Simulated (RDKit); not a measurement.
# One shape, several levels: C4H6Si (SMILES C#C/C=C\[SiH3])

We compute a comparison of 3 runs (MMFF94, UFF, extended Hückel) of C4H6Si. Input form: a Python script.

Program for the calculation: RDKit 2026.09.1.

1 further run of the same task is left out (set aside as unsound or not needed).

## (1) Starting point

C4H6Si has 11 atoms, charge 0, and is taken as a singlet. As SMILES, `C#C/C=C\[SiH3]`. The shape is that of a GFN2-xTB optimisation.

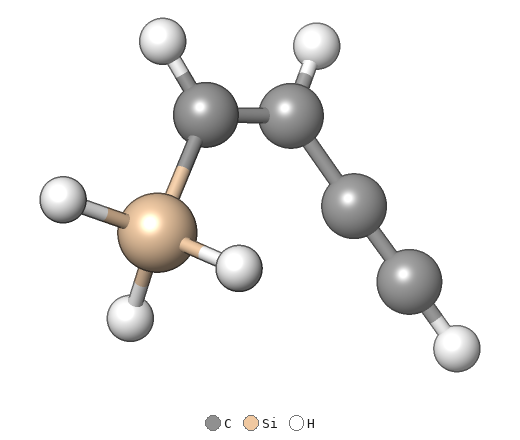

Viewed from a chosen angle; carbon grey, silicon light orange, hydrogen white.

## (2) A single-point energy at MMFF94 (run 1)

mol.xyz reads:

```xyz
11

C      0.412400     1.956820     1.493260
C      0.547240     0.789970     1.238450
C      0.724600    -0.580880     0.968740
C      0.225520    -1.184130    -0.113420
Si    -0.785740    -0.307580    -1.436480
H      0.285250     2.976500     1.705110
H      1.306010    -1.120200     1.710860
H      0.418580    -2.243710    -0.227510
H     -2.000830     0.254740    -0.843150
H      0.008720     0.761960    -2.044360
H     -1.141750    -1.303480    -2.451490
```

ff.py reads:

```python
# MMFF94 energy with RDKit
import json
import numpy as np
from rdkit import Chem
from rdkit.Chem import AllChem
from rdkit.Chem import rdDetermineBonds

m = Chem.MolFromXYZFile("mol.xyz")
rdDetermineBonds.DetermineBonds(m, charge=0)
print("perceived SMILES:", Chem.MolToSmiles(Chem.RemoveHs(m)))
symbols = [a.GetSymbol() for a in m.GetAtoms()]
start = m.GetConformer().GetPositions().copy()

props = AllChem.MMFFGetMoleculeProperties(m, mmffVariant="MMFF94")
ff = AllChem.MMFFGetMoleculeForceField(m, props)
e = ff.CalcEnergy()
g = np.array(ff.CalcGrad()).reshape(-1, 3)
print(f"MMFF94 energy {e:.5f} kcal/mol, gradient norm {np.linalg.norm(g):.4f} kcal/mol/angstrom")
print("atom  type  charge   gradient")
for i, a in enumerate(symbols):
    print(f"{a:<2}{i + 1:<3} {props.GetMMFFAtomType(i):4d} {props.GetMMFFPartialCharge(i):8.4f}  " + " ".join(f"{c:9.4f}" for c in g[i]))
names = ["Bond", "Angle", "StretchBend", "Oop", "Torsion", "VdW", "Ele"]
terms = []
for name in names:
    for other in names:
        getattr(props, f"SetMMFF{other}Term")(other == name)
    terms.append(AllChem.MMFFGetMoleculeForceField(m, props).CalcEnergy())
    print(f"{name:<12} {terms[-1]:11.5f} kcal/mol")
json.dump(dict(symbols=symbols, start=start.tolist(), energy=e, gradient=g.tolist(), charges_other=[props.GetMMFFPartialCharge(i) for i in range(len(symbols))], atom_types=[str(props.GetMMFFAtomType(i)) for i in range(len(symbols))], energy_term_names=names, energy_terms=terms), open("results.json", "w"))
```

The run is started by

```console
$ python ff.py
```

Output:

```text
perceived SMILES: C#C/C=C\[SiH3]
MMFF94 energy 2.84090 kcal/mol, gradient norm 43.1902 kcal/mol/angstrom
atom  type  charge   gradient
C 1      4  -0.1770    -1.1199   15.9893    4.3671
C 2      4  -0.0650    -1.4917  -16.8128   -9.2161
C 3      2  -0.0850    -4.5636   -0.3145   -7.1158
C 4      2  -0.3790     5.5843   -8.7096    5.2726
Si5     19   0.8290    -9.5992   19.6107   -7.9980
H 6      5   0.1770     1.3455  -13.3650   -3.1379
H 7      5   0.1500     0.6900    5.9436    3.2481
H 8      5   0.1500     4.7894    0.8320    8.5556
H 9      5  -0.2000     6.1863   -2.1594   -2.4218
H 10     5  -0.2000    -3.8073   -4.6733    3.5579
H 11     5  -0.2000     1.9862    3.6589    4.8883
Bond             1.30145 kcal/mol
Angle            0.75336 kcal/mol
StretchBend     -0.23877 kcal/mol
Oop              0.00004 kcal/mol
Torsion          0.00024 kcal/mol
VdW              4.35049 kcal/mol
Ele             -3.32591 kcal/mol
```

Run time: 0.2 s. Hardware: 1 thread of Arm Neoverse V2, shared host.

## (3) A single-point energy at UFF (run 2)

mol.xyz is that of step 2.

job.py reads:

```python
import json
import numpy as np
from rdkit import Chem
from rdkit.Chem import AllChem
from rdkit.Chem import rdDetermineBonds

m = Chem.MolFromXYZFile("mol.xyz")
rdDetermineBonds.DetermineBonds(m, charge=0)
print("perceived SMILES:", Chem.MolToSmiles(Chem.RemoveHs(m)))
symbols = [a.GetSymbol() for a in m.GetAtoms()]
start = m.GetConformer().GetPositions().copy()

ff = AllChem.UFFGetMoleculeForceField(m)
e = ff.CalcEnergy()
g = np.array(ff.CalcGrad()).reshape(-1, 3)
print(f"UFF energy {e:.5f} kcal/mol, gradient norm {np.linalg.norm(g):.4f} kcal/mol/angstrom")
json.dump(dict(symbols=symbols, start=start.tolist(), energy=e, gradient=g.tolist()), open("results.json", "w"))
```

The run is started by

```console
$ python job.py
```

Output:

```text
perceived SMILES: C#C/C=C\[SiH3]
UFF energy 3.42050 kcal/mol, gradient norm 35.0133 kcal/mol/angstrom
```

Run time: 0.33 s. Hardware: 1 thread of Arm Neoverse V2, shared host.

## (4) The charge distribution at extended Hückel (run 3)

mol.xyz is that of step 3.

run.py reads:

```python
# eht eht with RDKit
import json
import numpy as np
from rdkit import Chem
from rdkit.Chem import AllChem
from rdkit.Chem import rdDetermineBonds
from rdkit.Chem import rdEHTTools

m = Chem.MolFromXYZFile("mol.xyz")
symbols = [a.GetSymbol() for a in m.GetAtoms()]
start = m.GetConformer().GetPositions().copy()

ok, res = rdEHTTools.RunMol(m, keepOverlapAndHamiltonianMatrices=True)
if not ok:
    raise RuntimeError("the extended Hueckel run failed")
eps = np.array(res.GetOrbitalEnergies())
nel = res.numElectrons
homo = (nel + 1) // 2 - 1
print(f"{res.numOrbitals} orbitals, {nel} valence electrons, sum of one-electron energies {res.totalEnergy:.4f} eV")
for i in range(max(0, homo - 3), min(len(eps), homo + 4)):
    print(f"{i + 1:4d} {eps[i]:10.4f} eV", "(HOMO)" if i == homo else "(LUMO)" if i == homo + 1 else "")
q = np.array(res.GetAtomicCharges())
print("Mulliken charges:", " ".join(f"{a}{i + 1}={c:+.3f}" for i, (a, c) in enumerate(zip(symbols, q))))
op = res.GetReducedOverlapPopulationMatrix()
pairs = [(k, i, op[i * (i + 1) // 2 + k]) for i in range(len(symbols)) for k in range(i) if abs(op[i * (i + 1) // 2 + k]) > 0.1]
print("reduced overlap populations above 0.1")
for k, i, p in pairs:
    print(f"  {symbols[k]}{k + 1}-{symbols[i]}{i + 1} {p:7.3f}")
json.dump(dict(symbols=symbols, start=start.tolist(), energy=res.totalEnergy * 23.060548, homo=eps[homo], lumo=eps[homo + 1] if homo + 1 < len(eps) else None, orbital_energies=eps.round(4).tolist(), charges_mulliken=q.tolist(), bond_orders=[[k + 1, i + 1, round(p, 4)] for k, i, p in pairs], nel=nel), open("results.json", "w"))
```

The run is started by

```console
$ python run.py
```

Output:

```text
26 orbitals, 26 valence electrons, sum of one-electron energies -453.5741 eV
  10   -14.1106 eV
  11   -13.3571 eV
  12   -13.0428 eV
  13   -12.6395 eV (HOMO)
  14    -8.9304 eV (LUMO)
  15    -6.7055 eV
  16    -5.0329 eV
Mulliken charges: C1=-0.258 C2=+0.048 C3=+0.055 C4=-0.340 Si5=+0.964 H6=+0.116 H7=+0.035 H8=+0.040 H9=-0.217 H10=-0.217 H11=-0.228
reduced overlap populations above 0.1
  C1-C2   1.885
  C2-C3   0.955
  C3-C4   1.246
  C4-Si5   0.718
  C1-H6   0.797
  C3-H7   0.783
  C4-H8   0.796
  Si5-H9   0.740
  Si5-H10   0.741
  Si5-H11   0.741
```

It took 0.2 s on 1 thread of Arm Neoverse V2, shared host.

Atomic charges (e):

| atom | Mulliken |
| --- | --- |
| C1 | -0.258 |
| C2 | +0.048 |
| C3 | +0.055 |
| C4 | -0.340 |
| Si5 | +0.964 |
| H6 | +0.116 |
| H7 | +0.035 |
| H8 | +0.040 |
| H9 | -0.217 |
| H10 | -0.217 |
| H11 | -0.228 |

## (5) Overview of the runs

| run | level | task | energy (Eh) | largest force (eV/Å) | wall time |
| --- | --- | --- | --- | --- | --- |
| 1 | MMFF94 | energy | 0.004527 | 1.008 | 0.2 s |
| 2 | UFF | energy | 0.005451 | 0.955 | 0.33 s |
| 3 | extended Hückel | properties | -16.668538 | – | 0.2 s |

## (6) Outcome

```
                      quantity         value
run 3: sum of orbital energies  -16.66854 Eh
            run 3: HOMO energy     -12.64 eV
            run 3: LUMO energy      -8.93 eV
          run 3: HOMO–LUMO gap       3.71 eV
```

What this shows: Force-field and semi-empirical energies have zeros of their own, so their totals don't compare. All runs together took 0.73 s, the longest 0.33 s.
